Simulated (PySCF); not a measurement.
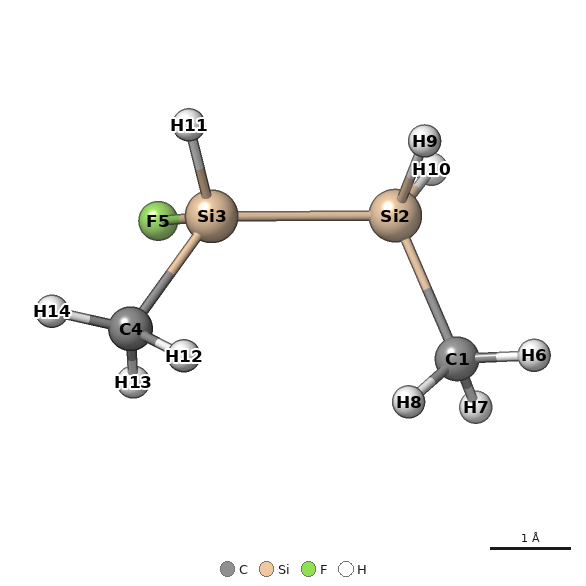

Atoms carry their numbers in the input. Geometry: a frame of a GFN2-xTB molecular-dynamics simulation, not a minimum.

> What is the geometry at C4?

C4 has 4 neighbours (Si3 at 1.92, H12 at 1.05, H13 at 1.06, H14 at 1.04 Å); the arrangement is tetrahedral.

> Describe the coordination of atom 1.

C1 has 4 neighbours (Si2 at 1.96, H6 at 1.05, H7 at 1.09, H8 at 1.09 Å); the arrangement is tetrahedral.

> Which bond is the longest?

Si2–Si3, 2.373 Å.

> What is the dihedral angle C1–Si2–Si3–F5?

99° in size, that is about perpendicular.

Timing: the PBE0/pcSseg-1 NMR shielding run behind this (14 atoms in its input) needed 5.6 s (wall time) on one thread of AMD EPYC 9R45, with a peak memory of 0.73 GiB. The host was shared with other jobs, which can slow a run.
